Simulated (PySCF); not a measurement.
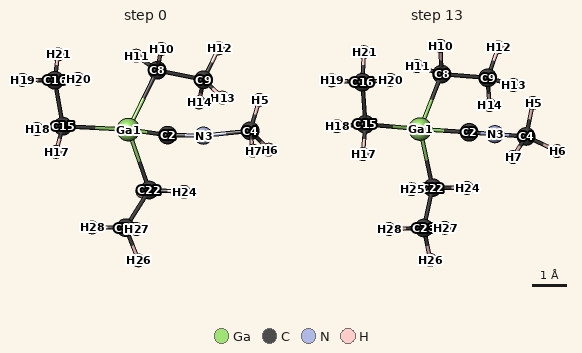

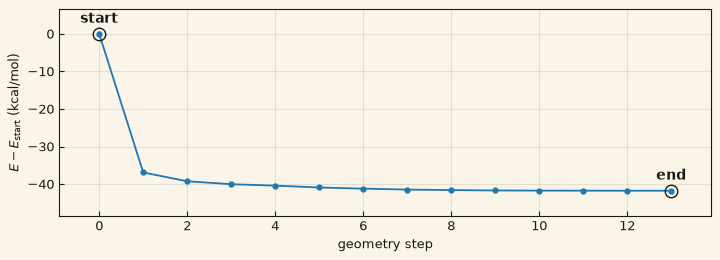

First and last geometry of a relaxation of C8H18GaN, with the history of the run. A ball-and-stick model, seen face on.

The start comes from GFN2-xTB. Its atoms were then displaced at random by about 0.03 Å.

The calculation used PySCF 2.14.0, density-fitted response routines, PBE0-D3(BJ)/def2-SVP geometry optimisation, gas phase. 

What do the curves and the structures tell?

It converged. The energy falls by 41.8 kcal/mol in 13 geometry steps. The largest move after the best rigid fit is that of H5, 1.25 Å. By element the largest moves are H 1.25 Å, C 1.01 Å, N 0.20 Å, Ga 0.14 Å. Among the contacts that change: Ga1–C15 2.129 → 2.005 Å, C4–H5 0.984 → 1.099 Å, C23–H28 1.012 → 1.102 Å, C15–C16 1.610 → 1.525 Å. Bond angles that change, for instance: Ga1–C2–N3 139.8° → 179.1°, H20–C16–H21 115.5° → 106.3°, H12–C9–H13 115.4° → 106.6°. The run took 3.2 min on 2 threads of AMD EPYC 9R45 96-Core Processor (shared host).

```tsv
step	E − E(0), kcal/mol
0	0.00
1	-36.90
2	-39.26
3	-40.04
4	-40.42
5	-40.92
6	-41.22
7	-41.47
8	-41.61
9	-41.71
10	-41.74
11	-41.76
12	-41.78
13	-41.78
```
